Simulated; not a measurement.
# Relaxation around N on the Se site in CdSe

N on the Se site in CdSe, a crystal with space group P6₃mc: charge state −1, in a supercell of 72 atoms whose total spin moment was set to 2 μB. The atoms were relaxed with PBE.

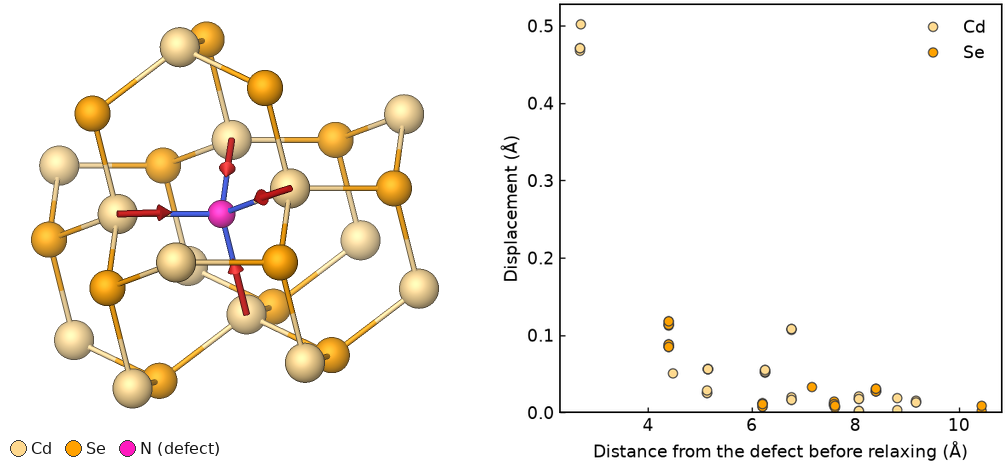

Left: the surroundings of the defect before relaxing, with arrows 3 times as long as the displacements. Right: how far each other atom moves.

The nearest neighbours of the N atom are four Cd. Their distance from it shrinks from 2.68 to 2.21 Å on average. The largest displacement of another atom is 0.50 Å; beyond 6.6 Å, half the shortest distance between a defect and its periodic image, no atom moves by more than 0.11 Å.

Measured cost: 29 min on 4 threads of Arm Neoverse N1, shared host (relaxation of atoms, PBE, spin-polarised, Cd36Se35N, 72 atoms, charge -1, k-mesh 1×1×1, cutoff 420 eV).
